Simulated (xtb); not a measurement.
## Energy and gradient calculation, with input and output: GaSiNH$_{6}$O

The run: energy and gradient calculation of GaSiNH$_{6}$O. Method and program: GFN1-xTB (xtb 6.7.1).

The geometry comes from this level: GFN2-xTB.

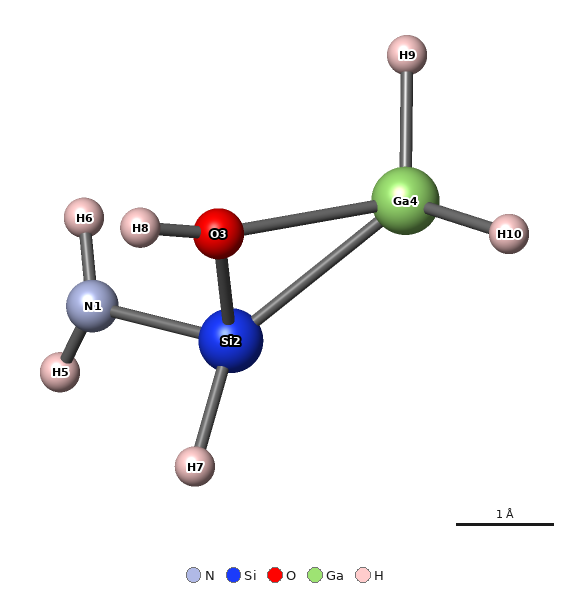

*The input geometry (ball-and-stick view, seen at a tilt; atoms are numbered from 1 in the order of the input). Sticks mark near contacts.*

Input file (coord):
```
$coord
     -3.034125368438     -1.018789148308     -1.628811638599  n
      0.105522306799     -0.058789379737     -1.530489188334  si
      1.152014840094     -1.425439313066      1.292572669244  o
      2.137034582556      2.492284196724      1.574859957741  ga
     -3.931915352986     -0.989536187899     -3.306510492041  h
     -4.214693970275     -0.376055498801     -0.272574096216  h
      1.184234670519     -1.696539422905     -3.522147140122  h
      0.844915447581     -3.185662506372      1.646782934044  h
      0.634966875136      3.574473656513      3.950774819710  h
      5.122083763537      2.684034706590      1.795561071836  h
$end
```

Machine: 1 thread of Intel Xeon (Sapphire Rapids), 256 GiB of memory available, shared host.

Launch command:
```bash
xtb coord --gfn 1 --grad --json | tee run.log
```

What the program printed:
```
* xtb version 6.7.1
   ID    Z sym.   atoms
    1    7 n      1
    2   14 si     2
    3    8 o      3
    4   31 ga     4
    5    1 h      5-10

           -------------------------------------------------
          |                Calculation Setup                |
           -------------------------------------------------

          program call               : xtb coord --gfn 1 --grad --json
          coordinate file            : coord
          omp threads                :                     1

           -------------------------------------------------
          |                 G F N 1 - x T B                 |
           -------------------------------------------------

      * Hamiltonian:
        H0-scaling (s, p, d)           1.850000    2.250000    2.000000
        zeta-weighting                 0.000000
      * Dispersion:
        s8                             2.400000
        a1                             0.630000
        a2                             5.000000
        s9                             0.000000
      * Repulsion:
        kExp                           1.500000
        rExp                           1.000000
      * Coulomb:
        alpha                          2.000000
        third order                    atomic
        anisotropic                    false
      * Halogen bond correction:
        rad-scale                      1.300000
        damping                        0.440000

          ...................................................
          :                      SETUP                      :
          :.................................................:
          :  # basis functions                  40          :
          :  # atomic orbitals                  38          :
          :  # shells                           22          :
          :  # electrons                        24          :
          :  # halogen bonds                     0          :
          :  max. iterations                   250          :
          :  Hamiltonian                  GFN1-xTB          :
          :  restarted?                      false          :
          :  GBSA solvation                  false          :
          :  PC potential                    false          :
          :  electronic temp.          300.0000000     K    :
          :  accuracy                    1.0000000          :
          :  -> integral cutoff          0.2500000E+02      :
          :  -> integral neglect         0.1000000E-07      :
          :  -> SCF convergence          0.1000000E-05 Eh   :
          :  -> wf. convergence          0.2000000E-04 e    :
          :  Broyden damping             0.4000000          :
          :  net charge                          0          :
          :  unpaired electrons                  0          :
          ...................................................

 iter      E             dE          RMSdq      gap      omega  full diag
   1    -14.4711567 -0.144712E+02  0.589E+00    3.74       0.0  T
   2    -14.5007729 -0.296162E-01  0.352E+00    4.06       1.0  T
   3    -14.5015350 -0.762066E-03  0.570E-01    4.01       1.0  T
   4    -14.5018811 -0.346135E-03  0.135E-01    4.04       1.0  T
   5    -14.5019403 -0.591837E-04  0.475E-02    4.03       1.0  T
   6    -14.5019616 -0.212785E-04  0.114E-02    4.03       2.8  T
   7    -14.5019618 -0.207339E-06  0.159E-03    4.03      19.9  T
   8    -14.5019618 -0.597641E-08  0.396E-04    4.03      79.8  T
   9    -14.5019618 -0.236446E-09  0.637E-05    4.03     496.2  T
  10    -14.5019618 -0.844835E-11  0.131E-05    4.03    2418.4  T

   *** convergence criteria satisfied after 10 iterations ***

         #    Occupation            Energy/Eh            Energy/eV
      -------------------------------------------------------------
         1        2.0000           -0.7632659             -20.7695
       ...           ...                  ...                  ...
         6        2.0000           -0.5284680             -14.3803
         7        2.0000           -0.5196129             -14.1394
         8        2.0000           -0.4991182             -13.5817
         9        2.0000           -0.4584492             -12.4750
        10        2.0000           -0.4250207             -11.5654
        11        2.0000           -0.4204705             -11.4416
        12        2.0000           -0.3714762             -10.1084 (HOMO)
        13                         -0.2232537              -6.0750 (LUMO)
        14                         -0.1819430              -4.9509
        15                         -0.1413307              -3.8458
        16                         -0.1220944              -3.3224
        17                         -0.0936111              -2.5473
       ...                                ...                  ...
        38                          1.7947022              48.8363
      -------------------------------------------------------------
                  HL-Gap            0.1482225 Eh            4.0333 eV
             Fermi-level           -0.2973650 Eh           -8.0917 eV

 SCC (total)                   0 d,  0 h,  0 min,  0.010 sec
 SCC setup                      ...        0 min,  0.000 sec (  0.850%)
 Dispersion                     ...        0 min,  0.000 sec (  0.379%)
 classical contributions        ...        0 min,  0.000 sec (  0.168%)
 integral evaluation            ...        0 min,  0.003 sec ( 24.698%)
 iterations                     ...        0 min,  0.003 sec ( 28.850%)
 molecular gradient             ...        0 min,  0.004 sec ( 43.498%)
 printout                       ...        0 min,  0.000 sec (  1.447%)

         :::::::::::::::::::::::::::::::::::::::::::::::::::::
         ::                     SUMMARY                     ::
         :::::::::::::::::::::::::::::::::::::::::::::::::::::
         :: total energy             -14.402772267665 Eh    ::
         :: gradient norm              0.040537050408 Eh/a0 ::
         :: HOMO-LUMO gap              4.033339336223 eV    ::
         ::.................................................::
         :: SCC energy               -14.501961794933 Eh    ::
         :: -> electrostatic           0.057697798969 Eh    ::
         :: repulsion energy           0.102190319621 Eh    ::
         :: dispersion energy         -0.003000792353 Eh    ::
         :: halogen bond corr.         0.000000000000 Eh    ::
         :: add. restraining           0.000000000000 Eh    ::
         :: total charge              -0.000000000000 e     ::
         :::::::::::::::::::::::::::::::::::::::::::::::::::::

           -------------------------------------------------
          |                Property Printout                |
           -------------------------------------------------

    * Orbital Energies and Occupations

         #    Occupation            Energy/Eh            Energy/eV
      -------------------------------------------------------------
         1        2.0000           -0.7632659             -20.7695
         2        2.0000           -0.7320659             -19.9205
         3        2.0000           -0.6211441             -16.9022
         4        2.0000           -0.5732214             -15.5981
         5        2.0000           -0.5446442             -14.8205
         6        2.0000           -0.5284680             -14.3803
         7        2.0000           -0.5196129             -14.1394
         8        2.0000           -0.4991182             -13.5817
         9        2.0000           -0.4584492             -12.4750
        10        2.0000           -0.4250207             -11.5654
        11        2.0000           -0.4204705             -11.4416
        12        2.0000           -0.3714762             -10.1084 (HOMO)
        13                         -0.2232537              -6.0750 (LUMO)
        14                         -0.1819430              -4.9509
        15                         -0.1413307              -3.8458
        16                         -0.1220944              -3.3224
        17                         -0.0936111              -2.5473
        18                         -0.0708841              -1.9289
        19                         -0.0533912              -1.4528
        20                         -0.0415692              -1.1312
        21                         -0.0331140              -0.9011
        22                         -0.0260163              -0.7079
        23                         -0.0183062              -0.4981
       ...                                ...                  ...
        38                          1.7947022              48.8363
      -------------------------------------------------------------
                  HL-Gap            0.1482225 Eh            4.0333 eV
             Fermi-level           -0.2973650 Eh           -8.0917 eV

  Mulliken/CM5 charges         n(s)   n(p)   n(d)
     1n    -0.49571 -0.90965   1.448  4.048  0.000
     2si    0.32510  0.22931   1.227  1.673  0.774
     3o    -0.51370 -0.70060   1.668  4.846  0.000
     4ga    0.27529  0.21295   1.265  1.322  0.137
     5h     0.20097  0.39471   0.799  0.000  0.000
     6h     0.20433  0.39747   0.796  0.000  0.000
     7h    -0.07784  0.01145   1.078  0.000  0.000
     8h     0.35714  0.53398   0.643  0.000  0.000
     9h    -0.13783 -0.08521   1.138  0.000  0.000
    10h    -0.13776 -0.08442   1.138  0.000  0.000

Wiberg/Mayer (AO) data.
largest (>0.10) Wiberg bond orders for each atom

 ---------------------------------------------------------------------------
     #   Z sym  total        # sym  WBO       # sym  WBO       # sym  WBO
 ---------------------------------------------------------------------------
     1   7 n    3.198 --     2 si   1.285     5 h    0.923     6 h    0.918
     2  14 si   4.322 --     1 n    1.285     3 o    1.056     7 h    0.903
                             4 ga   0.874
     3   8 o    2.268 --     2 si   1.056     8 h    0.837     4 ga   0.336
     4  31 ga   3.031 --     2 si   0.874     9 h    0.862    10 h    0.862
                             3 o    0.336
     5   1 h    0.962 --     1 n    0.923
     6   1 h    0.963 --     1 n    0.918
     7   1 h    0.995 --     2 si   0.903
     8   1 h    0.876 --     3 o    0.837
     9   1 h    0.984 --     4 ga   0.862
    10   1 h    0.983 --     4 ga   0.862
 ---------------------------------------------------------------------------

Topologies differ in total number of bonds
Writing topology from bond orders to xtbtopo.mol

 dipole moment from electron density (au)
     X       Y       Z
  -1.0923  -0.6292  -0.5390  total (Debye):    3.485

           -------------------------------------------------
          | TOTAL ENERGY              -14.402772267665 Eh   |
          | GRADIENT NORM               0.040537050408 Eh/α |
          | HOMO-LUMO GAP               4.033339336223 eV   |
           -------------------------------------------------

------------------------------------------------------------------------
------------------------------------------------------------------------
 total:
 *  cpu-time:     0 d,  0 h,  0 min,  0.018 sec
 * ratio c/w:     1.000 speedup
 SCF:
 *  cpu-time:     0 d,  0 h,  0 min,  0.010 sec
 * ratio c/w:     1.000 speedup
```

Standard error:
```
normal termination of xtb
```

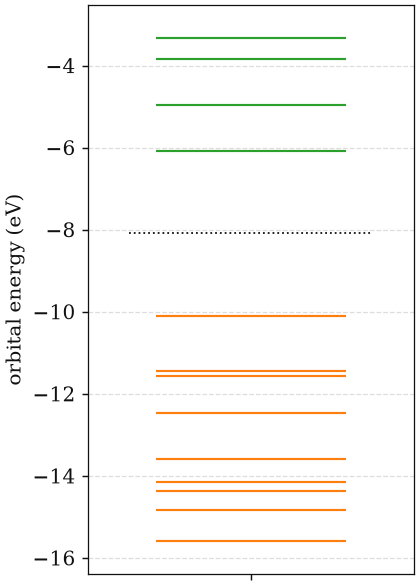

*Orbital energies near the frontier; the dotted line parts filled from empty levels, and levels within 0.02 eV of each other stand side by side.*

Highest filled −10.11 eV, lowest empty −6.08 eV, 4.03 eV apart.

Summary:

```tsv
quantity	value
outcome	converged
electrons treated	24
total energy	−14.402772 hartree
dispersion energy	−0.003001 hartree
basis functions	40
largest force	1.289 eV/Å
HOMO	−10.11 eV
LUMO	−6.08 eV
dipole moment	3.48 D
peak memory	0.068 GiB
```
